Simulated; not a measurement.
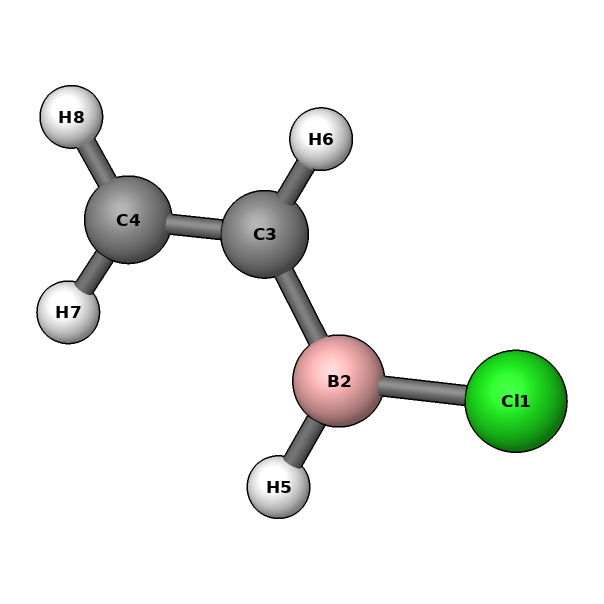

The questions are on Mulliken charges. The geometry was computed by an optimisation with PBE-D4/def2-SVP. No frequency run is at hand to confirm it as a minimum. Level of theory: RKS PBE-D4/def2-SVP.

Which atom carries the highest charge (most positive or least negative)?

Answer. H7 (0.06 e).

And the lowest?

Answer. Cl1, B2 (−0.05 e).

Give the Mulliken charges atom by atom.

```tsv
atom	value (e)
Cl1	−0.05
B2	−0.05
C3	0.01
C4	−0.04
H5	−0.01
H6	0.03
H7	0.06
H8	0.05
```

Mulliken values depend strongly on the basis set and can even reverse the polarity of a bond.

Cost: the run behind this (8 atoms in its input) took 18 s on 2 threads of virtual AMD Turin. The host was shared with other jobs. The program was a development build.
